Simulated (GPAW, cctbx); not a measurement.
# Structure factors of Cu₂Ni by PBE and LDA

Cu₂Ni (space group R32, No. 155), with a = 4.390 Å and c = 12.566 Å. The same cell was run with PBE and LDA in GPAW, and the bars show how far three structure factors of the conventional cell lie from those by PBE. The geometry is the one relaxed with PBE. The run is spin-polarised and started ferromagnetic. Core electrons are frozen as in free atoms.

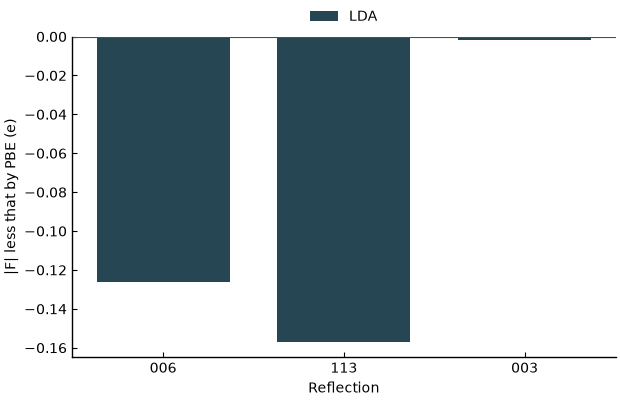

| functional | F(006) (e) | F(113) (e) | F(003) (e) |
| --- | --- | --- | --- |
| PBE | 385.466 | 323.464 | 6.032 |
| LDA | 385.340 | 323.307 | 6.030 |

The largest difference is −0.157 e, by LDA on 113. For comparison, bonding itself changes |F| of 113 by −1.637 e with PBE, so the choice of functional is a small correction to it. The run says nothing on whether this crystal structure is the stable one.

Values given without a source come from calculations.

What the underlying runs cost (Cu2Ni), on shared hosts:

| program | run | level | atoms | k-mesh | cutoff | hardware | runs | wall time |
| --- | --- | --- | --- | --- | --- | --- | --- | --- |
| GPAW | SCF and density | PBE, spin-polarised | 6 | 6×6×6 | 450 eV | 4 MPI ranks of Arm Neoverse V2 | 1 | 56 s |
| cctbx | structure factors | – | – | – | – | 1 thread of Arm Neoverse V2 | 2 | 0.26 to 0.3 s each |
| GPAW | SCF and density | LDA, spin-polarised | 6 | 6×6×6 | 450 eV | 4 MPI ranks of Arm Neoverse V2 | 1 | 51 s |

Each time is that of one step. Some steps read the files of earlier runs, which need not all be listed here.
